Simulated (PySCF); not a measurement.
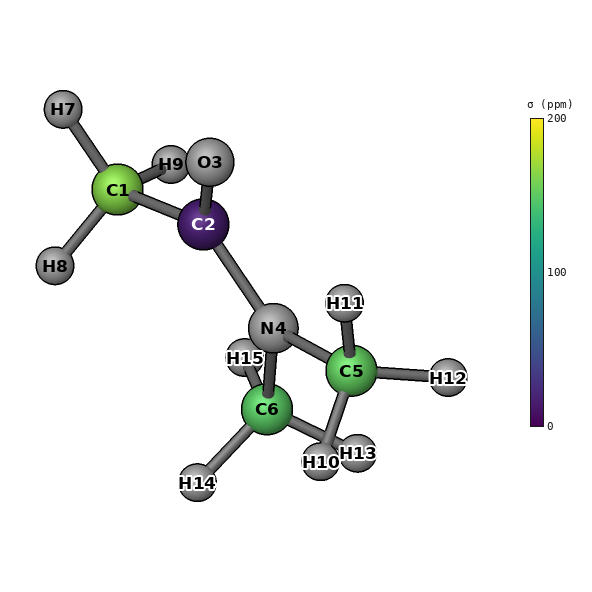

Atoms are coloured by their isotropic NMR shieldings (C only, the others grey). The computed structure is the end point of a GFN2-xTB optimisation. No frequency run is at hand to confirm it as a minimum. Level of theory: GIAO PBE0/pcSseg-1 NMR shielding, non-relativistic, gas phase (PySCF 2.14.0).

List the isotropic NMR shieldings of the C atoms.

```tsv
atom	σ (ppm)
C1	163.3
C2	17.0
C5	152.2
C6	148.8
```

Time and hardware: the PBE0/pcSseg-1 NMR shielding run behind this (15 atoms in its input) took 15 s (wall time) on one thread (processor not recorded).
